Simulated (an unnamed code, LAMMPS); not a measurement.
# Glassy 54SiO2-18MgO-26ZnO-3NiO (mol %) (99 atoms): a short ab initio trajectory, part 2 of 3

How do the atoms of glassy 54SiO2-18MgO-26ZnO-3NiO (mol %) (99 atoms) move, and what local order do they keep?

unnamed code; Kohn-Sham DFT, revPBE, PAW (set soft_2), plane waves.

The cell: 21 Si, 7 Mg, 10 Zn, 1 Ni and 60 O. The quench rate of 10 K/ps is many orders above laboratory rates. The starting topology of bonds comes from the classical model. Without a Hubbard term or exact exchange, open shells on Ni are likely too delocalised. The Brillouin zone is sampled at Γ only, in a cell whose shortest periodic width is 11 Å.

So far: The structure; Making the structure; Dynamics started at 300 K.

## 3. Dynamics started at 300 K (continued)

The trajectory, sampled:

```csv
time (fs),T (K),potential (meV/atom),conserved (meV/atom)
0.0,300,0.0,0.00
6.0,440,-18.0,-0.14
12.0,466,-21.6,-0.11
18.0,406,-14.2,-0.06
24.0,436,-18.6,-0.09
30.0,447,-20.9,-0.10
36.0,419,-18.1,-0.08
42.0,436,-21.4,-0.10
48.0,436,-22.6,-0.10
54.0,419,-21.7,-0.08
60.0,448,-26.7,-0.11
66.0,433,-26.0,-0.11
72.0,402,-23.3,-0.09
78.0,417,-26.2,-0.12
84.0,411,-26.4,-0.10
90.0,421,-28.7,-0.13
```

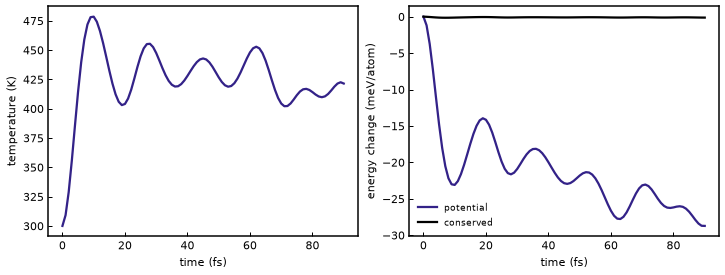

Temperature and energies against time.

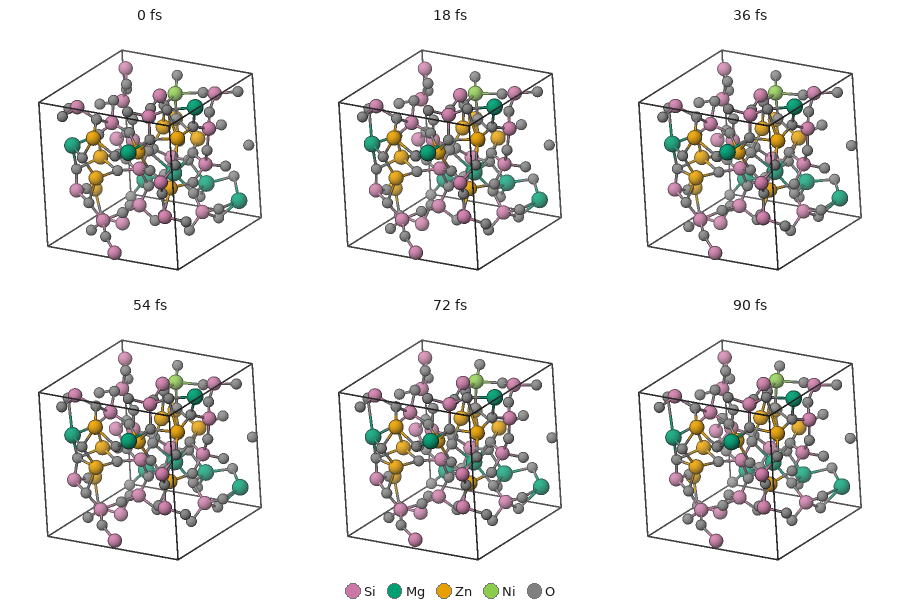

6 frames of the run. Bonds to atoms that aren't drawn are left out.

Mean square displacement from the first frame to the last: Si 0.042 Å², Mg 0.070 Å², Zn 0.073 Å², Ni 0.057 Å², O 0.069 Å².

Table of mean square displacement by time lag:

```csv
time lag (fs),Mg (Å²),Ni (Å²),O (Å²),Si (Å²),Zn (Å²)
5,9.2e-4,3.2e-4,0.00164,0.00112,3.7e-4
10,0.00347,0.00123,0.00586,0.00396,0.00142
15,0.00753,0.00270,0.0116,0.00771,0.00317
20,0.0128,0.00464,0.0176,0.0113,0.00558
25,0.0188,0.00692,0.0232,0.0143,0.00858
30,0.0252,0.00945,0.0284,0.0165,0.0121
35,0.0318,0.0121,0.0335,0.0183,0.0161
40,0.0382,0.0149,0.0386,0.0203,0.0206
45,0.0443,0.0178,0.0433,0.0225,0.0255
```

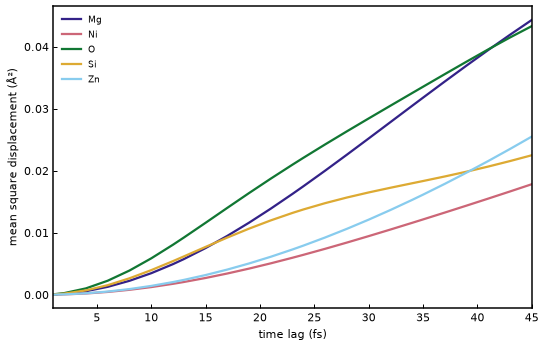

Mean square displacement against time lag.

Over the second half of 90 fs the temperature averages 424 K with swings of 14 K r.m.s. The conserved energy stays within 0.15 meV/atom, peak to peak. From first frame to last Zn has the largest mean square displacement, 0.073 Å² at the end; the farthest move is 0.55 Å. The mean temperature of 424 K lies well off the 300 K of the input, so the thermostat hasn't yet brought the run to equilibrium. The count of bonds goes from 154 in the first frame to 157 in the last, by one set of cutoffs: 1 pairs passed out of them and 4 came within. The run spans 0.09 ps, too short for its means to be equilibrium values.

## 4. Structure statistics late in the run

The g(r) is a mean over the second half; what follows it is taken at the last frame.

Density 3.09 g/cm³, 13.19 Å³ an atom.

Mean of 17 frames. g(r), total and by pair (bins of 0.2 Å):

```csv
r (Å),total,O-O,O-Si,O-Zn,O-Mg,O-Ni,Si-Si
1.50,0.56,0.00,2.17,0.00,0.00,0.00,0.00
1.70,2.73,0.00,10.51,0.12,0.07,0.00,0.00
1.90,0.77,0.00,0.12,3.25,3.61,3.19,0.00
2.10,0.94,0.00,0.00,4.17,4.32,5.10,0.00
2.30,0.13,0.04,0.00,0.49,0.70,0.00,0.00
2.50,0.56,1.35,0.00,0.46,0.00,0.00,0.00
2.70,1.41,3.48,0.00,0.30,0.38,0.00,0.13
2.90,0.95,1.47,0.21,0.28,0.64,1.03,1.85
3.10,1.02,1.17,0.20,0.37,0.68,0.00,3.54
3.30,0.97,0.92,0.63,0.66,1.06,0.00,1.20
3.50,0.92,0.76,1.18,0.87,0.65,0.08,0.00
3.70,0.93,0.72,1.40,1.04,0.72,2.30,0.00
3.90,0.96,0.57,1.48,1.25,1.10,0.76,0.77
4.10,1.14,0.79,1.95,1.11,0.93,1.02,0.89
4.30,1.10,0.74,1.49,1.49,1.65,2.22,0.91
4.50,1.14,0.90,0.99,1.49,1.82,1.30,1.65
4.70,1.05,1.04,0.72,1.50,1.27,1.99,1.33
4.90,0.99,1.27,0.69,0.95,0.82,0.71,1.07
5.10,1.02,1.32,0.88,0.89,0.54,0.55,0.81
5.30,0.99,1.31,0.75,0.62,0.70,1.15,0.93
```

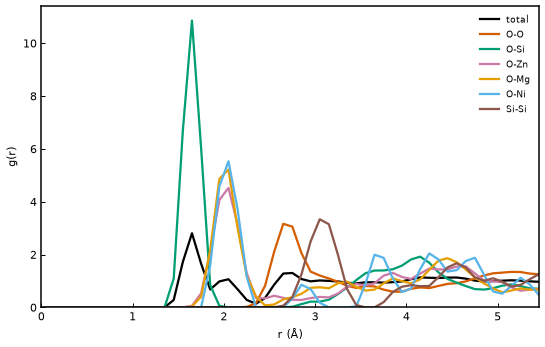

Pair distribution functions, lightly smoothed.

Bonds by pair of elements; cutoffs follow the first minimum of g(r), held within bounds set by covalent radii, and pairs that aren't listed don't count as bonded:

```csv
pair A-B,cutoff (Å),bonds,mean length (Å),spread (Å),shortest (Å),B about A,A about B
O-Si,2.16,84,1.65,0.046,1.56,1.4,4
O-Zn,2.43,40,2.05,0.145,1.81,0.667,4
O-Mg,2.48,29,2.02,0.114,1.79,0.483,4.14
O-Ni,2.53,4,2.05,0.081,1.97,0.067,4
```

How many atoms have how many bonded neighbours:

```csv
element,mean,2,3,4,5
Mg,4.14,0,1,4,2
Ni,4,0,0,1,0
O,2.62,29,25,6,0
Si,4,0,0,21,0
Zn,4,0,3,4,3
```

Bond angles, per cent of each kind in bins of 5°:

```csv
angle (°),O-Si-O,O-Zn-O,O-Mg-O,Si-O-Zn,Mg-O-Si
60–65,0.0,1.6,0.0,0.0,0.0
65–70,0.0,1.6,2.1,0.0,0.0
70–75,0.0,1.6,2.1,0.0,0.0
75–80,0.0,4.8,2.1,0.0,0.0
80–85,0.0,6.3,10.6,2.9,0.0
85–90,0.0,14.3,10.6,2.9,6.9
90–95,0.8,6.3,6.4,5.9,6.9
95–100,6.3,9.5,10.6,2.9,0.0
100–105,16.7,6.3,6.4,8.8,3.5
105–110,31.0,4.8,6.4,2.9,6.9
110–115,27.0,6.3,10.6,11.8,6.9
115–120,11.9,4.8,2.1,8.8,17.2
120–125,6.3,1.6,6.4,8.8,10.3
125–130,0.0,6.3,8.5,11.8,13.8
130–135,0.0,9.5,4.3,8.8,6.9
135–140,0.0,3.2,0.0,2.9,6.9
140–145,0.0,3.2,4.3,8.8,0.0
145–150,0.0,3.2,0.0,5.9,0.0
150–155,0.0,0.0,2.1,2.9,0.0
155–160,0.0,0.0,2.1,0.0,6.9
160–165,0.0,4.8,0.0,2.9,3.5
165–170,0.0,0.0,2.1,0.0,0.0
170–175,0.0,0.0,0.0,0.0,3.5
```

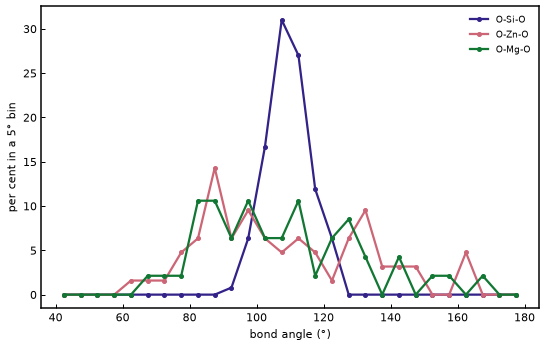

Distributions of the most common bond angles.

Bond angles (no mean is given where the spread exceeds 20°):

```csv
angle,count,mean (°),spread (°)
O-Si-O,126,109,6.7
O-Zn-O,63,-,-
O-Mg-O,47,-,-
Si-O-Zn,34,121,18.8
Mg-O-Si,29,-,-
```

Oxygen atoms by the number of network formers (Si, P, Ge, B, Al, As, Ga) bound to them:

```csv
network formers bound to O,O atoms,per cent
0,3,5
1,30,50
2,27,45
```

Network units: each former by its oxygen neighbours and how many of them bridge to another former:

```csv
former,O neighbours,bridging O,atoms
Si,4,1,2
Si,4,2,8
Si,4,3,8
Si,4,4,3
```

Bond length by coordination (bonds to H left out):

```csv
element,coordination,atoms,mean bond length (Å)
Mg,3,1,1.91
Mg,4,4,1.99
Mg,5,2,2.11
O,2,29,1.67
O,3,25,1.90
O,4,6,2.03
Zn,3,3,1.97
Zn,4,4,2.04
Zn,5,3,2.12
```

Rings of the network by King's shortest-path rule, up to 12 atoms, one path for each pair of neighbours; H, halogens, alkali and alkaline-earth atoms are left out, and the last column divides by all other atoms, bonded or not:

```csv
ring size (atoms),rings,per network atom
4,7,0.076
6,8,0.087
8,13,0.141
10,19,0.207
12,14,0.152
```

With the cutoffs above, 57 % of Mg atoms have 4, all Ni atoms have 4, 48 % of O atoms have 2 and all Si atoms have 4 bonded neighbours. The O-Si-O angle averages 109° with a spread of 7°. Counting bonds to Si alone, not to Ni and Zn, 45 % of the oxygens join two of these atoms and 50 % one; 5 % join none. Rings of 10 atoms are the most common (31 % of those counted); sizes run from 4 to 12, where the search stops.

## 5. Single point at the last frame

The last frame is solved once more, with the analyses that the dynamics left out.

input.yaml

```yaml
crystal:
  lattice:
    - [10.93082, 0.0, 0.0]
    - [0.0, 10.93082, 0.0]
    - [0.0, 0.0, 10.93082]
  atoms:
    - { symbol: Si, position: [0.81122, 0.64723, 0.133] }
    - { symbol: Si, position: [0.30309, 0.18585, 0.16473] }
    - { symbol: Si, position: [0.09592, 0.22737, 0.33011] }
    - { symbol: Si, position: [0.84348, 0.10824, 0.29954] }
    - { symbol: Si, position: [0.93132, 0.56387, 0.75779] }
    - { symbol: Si, position: [0.50238, 0.0384, 0.03605] }
    - { symbol: Si, position: [0.48447, 0.42026, 0.45616] }
    - { symbol: Si, position: [0.83761, 0.60312, 0.5005] }
    - { symbol: Si, position: [0.22272, 0.52418, 0.01245] }
    - { symbol: Si, position: [0.03282, 0.81655, 0.44108] }
    - { symbol: Si, position: [0.15017, 0.18999, 0.92928] }
    - { symbol: Si, position: [0.42787, 0.45118, 0.17606] }
    - { symbol: Si, position: [0.41494, 0.86091, 0.36862] }
    - { symbol: Si, position: [0.82439, 0.80484, 0.89397] }
    - { symbol: Si, position: [0.89221, 0.03603, 0.56114] }
    - { symbol: Si, position: [0.24238, 0.6846, 0.54373] }
    - { symbol: Si, position: [0.68487, 0.25081, 0.93881] }
    - { symbol: Si, position: [0.18769, 0.68823, 0.80652] }
    - { symbol: Si, position: [0.074, 0.90938, 0.92501] }
    - { symbol: Si, position: [0.30482, 0.35809, 0.78106] }
    - { symbol: Si, position: [0.62791, 0.51484, 0.97456] }
    - { symbol: Mg, position: [0.13511, 0.16725, 0.64867] }
    - { symbol: Mg, position: [0.67909, 0.02616, 0.75749] }
    - { symbol: Mg, position: [0.58141, 0.63963, 0.37647] }
    - { symbol: Mg, position: [0.94188, 0.38366, 0.97134] }
    - { symbol: Mg, position: [0.66264, 0.85729, 0.22556] }
    - { symbol: Mg, position: [0.95869, 0.85341, 0.19167] }
    - { symbol: Mg, position: [0.22455, 0.85999, 0.18338] }
    - { symbol: Zn, position: [0.37679, 0.0846, 0.78825] }
    - { symbol: Zn, position: [0.04099, 0.50939, 0.23746] }
    - { symbol: Zn, position: [0.20385, 0.40731, 0.50337] }
    - { symbol: Zn, position: [0.56594, 0.25738, 0.66579] }
    - { symbol: Zn, position: [0.41571, 0.94098, 0.60325] }
    - { symbol: Zn, position: [0.88506, 0.25499, 0.76637] }
    - { symbol: Zn, position: [0.52585, 0.6095, 0.68945] }
    - { symbol: Zn, position: [0.66544, 0.83717, 0.55961] }
    - { symbol: Zn, position: [0.30887, 0.14943, 0.47969] }
    - { symbol: Zn, position: [0.75261, 0.32993, 0.36538] }
    - { symbol: Ni, position: [0.53209, 0.81021, 0.87443], spin: 2.0 }
    - { symbol: O, position: [0.58221, 0.16209, 0.00227] }
    - { symbol: O, position: [0.70721, 0.20365, 0.7984] }
    - { symbol: O, position: [0.70271, 0.66802, 0.519] }
    - { symbol: O, position: [0.09063, 0.83383, 0.30591] }
    - { symbol: O, position: [0.08171, 0.47713, 0.05438] }
    - { symbol: O, position: [0.92099, 0.56588, 0.61213] }
    - { symbol: O, position: [0.19296, 0.34216, 0.67669] }
    - { symbol: O, position: [0.27307, 0.05467, 0.63191] }
    - { symbol: O, position: [0.56463, 0.93521, 0.11338] }
    - { symbol: O, position: [0.37478, 0.06737, 0.11575] }
    - { symbol: O, position: [0.77391, 0.96421, 0.6238] }
    - { symbol: O, position: [0.28061, 0.66237, 0.6843] }
    - { symbol: O, position: [0.85524, 0.6735, 0.82602] }
    - { symbol: O, position: [0.93473, 0.90247, 0.87777] }
    - { symbol: O, position: [0.10257, 0.37169, 0.3133] }
    - { symbol: O, position: [0.17665, 0.21402, 0.07158] }
    - { symbol: O, position: [0.94501, 0.64166, 0.19955] }
    - { symbol: O, position: [0.56035, 0.83527, 0.38084] }
    - { symbol: O, position: [0.76564, 0.53746, 0.03978] }
    - { symbol: O, position: [0.12019, 0.04697, 0.89957] }
    - { symbol: O, position: [0.39599, 0.30216, 0.16957] }
    - { symbol: O, position: [0.39067, 0.0034, 0.41166] }
    - { symbol: O, position: [0.70025, 0.87401, 0.86489] }
    - { symbol: O, position: [0.98683, 0.9433, 0.49947] }
    - { symbol: O, position: [0.35424, 0.77388, 0.47838] }
    - { symbol: O, position: [0.6021, 0.33731, 0.4867] }
    - { symbol: O, position: [0.84662, 0.13863, 0.45369] }
    - { symbol: O, position: [0.98661, 0.1503, 0.26774] }
    - { symbol: O, position: [0.51362, 0.80015, 0.68301] }
    - { symbol: O, position: [0.48909, 0.47606, 0.31061] }
    - { symbol: O, position: [0.88933, 0.42693, 0.8042] }
    - { symbol: O, position: [0.45582, 0.97054, 0.90547] }
    - { symbol: O, position: [0.09222, 0.88277, 0.0699] }
    - { symbol: O, position: [0.12019, 0.21021, 0.4763] }
    - { symbol: O, position: [0.73934, 0.2069, 0.25479] }
    - { symbol: O, position: [0.48243, 0.55537, 0.53603] }
    - { symbol: O, position: [0.04217, 0.26902, 0.87787] }
    - { symbol: O, position: [0.15333, 0.83379, 0.81721] }
    - { symbol: O, position: [0.08103, 0.58605, 0.78418] }
    [... 15 atom lines left out ...]
    - { symbol: O, position: [0.3, 0.52167, 0.14739] }
    - { symbol: O, position: [0.23608, 0.15386, 0.29757] }
    - { symbol: O, position: [0.36302, 0.33062, 0.45809] }
    - { symbol: O, position: [0.21109, 0.56824, 0.45806] }
    - { symbol: O, position: [0.28372, 0.21857, 0.85779] }
    - { symbol: O, position: [0.82753, 0.48449, 0.41328] }
magnetization:
  spin_polarized: true
kpoints:
  mp_grid: { grid: [1, 1, 1] }
hamiltonian:
  xc: revpbe
scf:
  occupations: { method: gaussian, width: 0.025 }
output:
  forces: true
  stress: true
  populations: true
  dos:
    method: { smearing: { sigma: 0.15 } }
    de: 0.1
    projected: { site_lists: { Mg: [Mg], Ni: [Ni], O: [O], Si: [Si], Zn: [Zn] } }
  eigenvalues: true
  write_density: true
  write_potential: true
  volumetric_format: npy
  elf: true
```

Run with:

```bash
> dft run input.yaml --threads 8 --pin off --max-ram 15872MiB --backend cpu --events-out ev --progress --plain --runs-dir out
```

Numbers of over 12 decimals in the logs are rounded to 6 here.

Log:

```text
[...]
Crystal: 99 atoms, lattice volume = 1306.045 Å³
Basis set: ecut = 420 eV, 25533 PW (Γ), exchange–correlation on 150×150×150 points (8 copies of the dense FFT grid, shifted against one another)
Bands: 426, of which v1, the nominal top of the filled ones, is band 326 counted from 1 (325 counted from 0)
Symmetry: 1 space group operations
[...]
k-points: 1
[...]
Starting moments: Σ|m| = 2 μB on 1 of 99 sites
[...]
SCF iter   1: F=—  HF=-100212.056108 eV  |F-HF|=—  |Δ(HF+E_count)|=         —  Δρ=8.58e-2 (↑5.66e-2 ↓8.58e-2)  dr2=2.45e2  dr2_m=7.49e0  M=0.001 μB ∫|m|=0.140 μB  β_m=0.30  ethr=3.10e-3  ⟨swp⟩=6.0  Hψ=3630  notcnv=0  defer=39
[...]
SCF iter  14: F=—  HF=-100151.938827 eV  |F-HF|=—  |Δ(HF+E_count)|=   3.81e-4  Δρ=1.50e-5 (↑1.21e-5 ↓1.50e-5)  dr2=5.45e-6  dr2_m=4.50e-7  M=2.000 μB ∫|m|=2.114 μB  β_m=0.30  ethr=4.42e-9  ⟨swp⟩=2.0  Hψ=1318  notcnv=0  defer=186
[...]
spin-set hold released at iteration 14 (settled: charge residual and site-moment steps within their bounds): the magnetisation degrees of freedom join the quasi-Newton model from the next iteration; the mixer history was flushed
SCF iter  15: F=—  HF=-100151.939033 eV  |F-HF|=—  |Δ(HF+E_count)|=   2.06e-4  Δρ=1.98e-5 (↑1.08e-5 ↓1.98e-5)  dr2=6.30e-6  dr2_m=1.42e-6  M=2.000 μB ∫|m|=2.114 μB  β_m=0.65  ethr=8.35e-10  ⟨swp⟩=2.0  Hψ=1318  notcnv=0  defer=186
[...]
SCF iter  20: F=-100151.938221 eV  HF=-100151.938221 eV  |F-HF|=2.60e-8  |Δ(HF+E_count)|=   3.09e-8  Δρ=2.17e-6 (↑1.13e-6 ↓2.17e-6)  dr2=5.43e-8  dr2_m=1.04e-8  M=2.000 μB ∫|m|=2.114 μB  ethr=1.53e-11  ⟨swp⟩=6.0  Hψ=5201  notcnv=0
SCF 1 converged in 20 iterations: F = -100151.938221 eV  dr2 = 5.43e-8
[...]
SCF converged after 20 iterations
Magnetization: 2.0000 μB (327.0000 up, 325.0000 down)
Absolute magnetization: 2.1140 μB (∫|ρ↑−ρ↓|, with the PAW one-centre terms)
[...]
Per-site moments (μB) at R_I (Å): [(6.88540390846271e-6, 0.674232), (4.1415562185379266e-5, 0.662311), (1.126381531305168e-6, 0.655819), (-1.0656912631642598e-6, 0.677568), (-1.0463045330075667e-5, 0.658487), [...]
Free energy (F): -100151.938221 eV
[...]
Internal energy: -100151.938221 eV  (E = F + TS)
E sigma→0 (E₀):  -100151.938221 eV
Fermi energy:    5.141732 eV
[...]
--- Forces (eV/Å), atoms counted from 1 ---
  atom   1  Si    -2.06965341     0.29194552     2.25468828
  atom   2  Si    -1.60436137     1.13954040    -0.39620286
  atom   3  Si     1.39645856    -1.05452110     1.35550769
  atom   4  Si    -1.06211700    -0.27946019     0.30682954
  atom   5  Si     1.05858870    -1.00006564     0.28979983
  atom   6  Si     0.12035148    -0.83761755    -0.22147637
  atom   7  Si    -1.81694542    -0.24411439     1.25594481
  atom   8  Si    -0.37055036     0.75322845    -2.69862272
  atom   9  Si    -0.51971393    -0.79480067     0.25088046
  atom  10  Si    -0.01958637    -1.34338679     1.40182234
  atom  11  Si    -0.01895613    -0.98971377     0.40412022
  atom  12  Si    -0.68824238    -1.57413601     0.36837869
  atom  13  Si    -1.03396937     1.13161701     1.00113819
  atom  14  Si     0.63775945    -0.94498106     1.36511414
[...]
atom  98  O      0.02345636     0.16759039    -0.22611974
  atom  99  O     -0.34935374    -0.64133742    -0.68416256
  max |Σ_I F_I| component: 1.00e-4 eV/Å
--- Stress (GPa, compression-positive) ---
        2.210079      -2.261730       0.377857
       -2.261719       1.019063      -0.355864
        0.377811      -0.355868       2.746398
  P = ⅓ Tr σ = 1.9918 GPa (19.918 kbar)
--- Band table (eV) ---
[...]
--- Löwdin populations: 99 sites ---
  site symbol       q [e]    m [muB]
     0     Si      2.4007     0.0000
     1     Si      2.2606     0.0000
     2     Si      2.3217    -0.0000
[...]
98      O      6.9965     0.0002
  spilling = 0.010678 (of n_electrons = 652.000000)
```

The job ended after 16 s (8 threads of AMD EPYC 9R45, shared host; peak memory 3.3 GiB; 1.9 min of CPU time).

The program notes that the stability of the SCF solution was not settled.

Read from the output:

| Property | Result |
| --- | --- |
| free energy | -100151.9382 eV |
| free energy per atom | -1011.6357 eV/atom |
| SCF cycles | 20 |
| pressure | 1.992 GPa |
| r.m.s. force component | 0.8672 eV/Å |
| longest force | 3.647 eV/Å |
| Fermi energy | 5.142 eV |
| gap (highest filled to lowest empty level) | 1.346 eV |
| total moment | 2 μB |
| absolute moment | 2.114 μB |
| spilling of the projection | 0.01068 |

Neighbours are counted within 2.16 Å (O-Si), 2.43 Å (O-Zn), 2.48 Å (O-Mg), 2.53 Å (O-Ni), the cutoffs taken from the dynamics.

Length of the force by element and coordination:

```csv
element,coordination,atoms,mean length of the force (eV/Å),spread,least,most
Mg,all,7,0.821,0.110,0.644,0.962
Mg,3,1,0.962,0,0.962,0.962
Mg,4,4,0.801,0.0906,0.644,0.857
Mg,5,2,0.791,0.121,0.670,0.911
Ni,all,1,0.697,0,0.697,0.697
O,all,60,1.26,0.728,0.282,3.65
O,2,29,1.24,0.639,0.446,3.03
O,3,25,1.33,0.826,0.282,3.65
O,4,6,1.11,0.664,0.300,2.10
Si,all,21,1.82,0.677,0.67,3.28
Zn,all,10,0.981,0.437,0.312,2.08
Zn,3,3,1.32,0.567,0.721,2.08
Zn,4,4,0.908,0.172,0.666,1.14
Zn,5,3,0.736,0.301,0.312,0.984
```

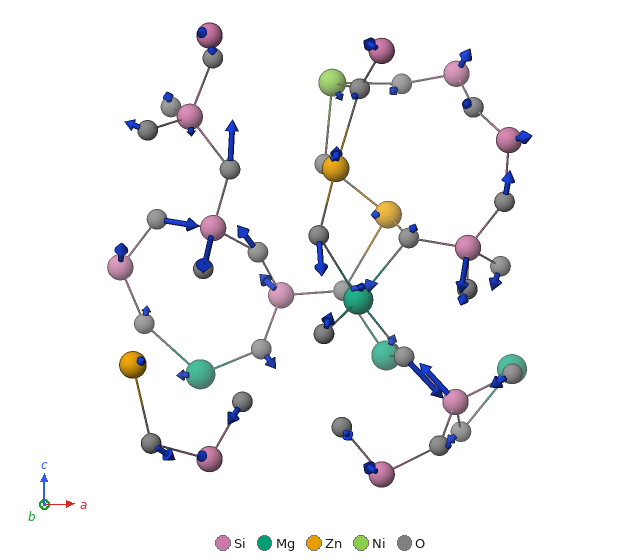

Forces as arrows; the longest in the cell is 3.65 eV/Å. Drawn is a slice 4 Å thick, seen along the normal of the ac plane.

(Continued in part 3 of 3.)

[Logs are printed without paths, hosts, clocks, repeated set-up lines and the standing remarks that a program may print on its own settings, such as how far it seeks lower states.]

[Hosts, paths, dates, database ids (printed as entryN), source tags and the programs' standing remarks are cut or masked in the printed files.]
